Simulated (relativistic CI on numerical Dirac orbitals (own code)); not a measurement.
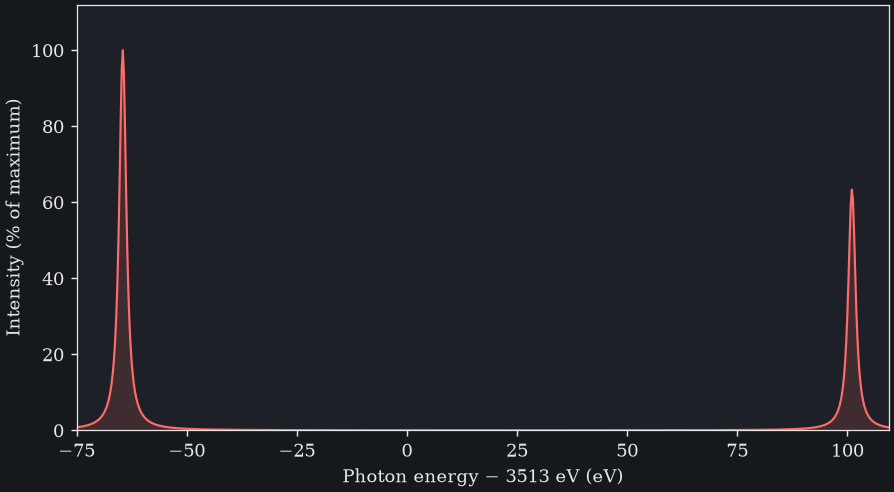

M₄,₅ X-ray absorption of Pa⁵⁺ (protactinium, Z = 91), [Rn], in a field of C2v symmetry with B20 = −2,440, B22 = 1,120, B40 = −3,570, B42 = 2,650, B44 = −1,520, B60 = 2,170, B62 = 970, B64 = 1,700, B66 = −2,690 cm⁻¹ (Wybourne parameters). Multiplet model: relativistic Dirac–Coulomb–Breit theory, one configuration a step, Slater integrals scaled by 0.8, 80 K, Voigt broadening (Lorentzian 1.8 eV, Gaussian 0.5 eV full widths), computed with a radial Dirac CI code.

Q: What does the spectrum show?

A: The main maxima lie at 3448.5 eV (100) and 3614.0 eV (63), heights in % of the largest; the centroid is at 3513.1 eV. The lower edge holds 0.61 of the intensity (branching ratio, edges parted at 3531 eV), and the core spin-orbit splitting of the orbitals is 172 eV. The ground state has S = 0.00.

Known limits: free-ion energies, so absolute edge positions are off by a few eV from solids.
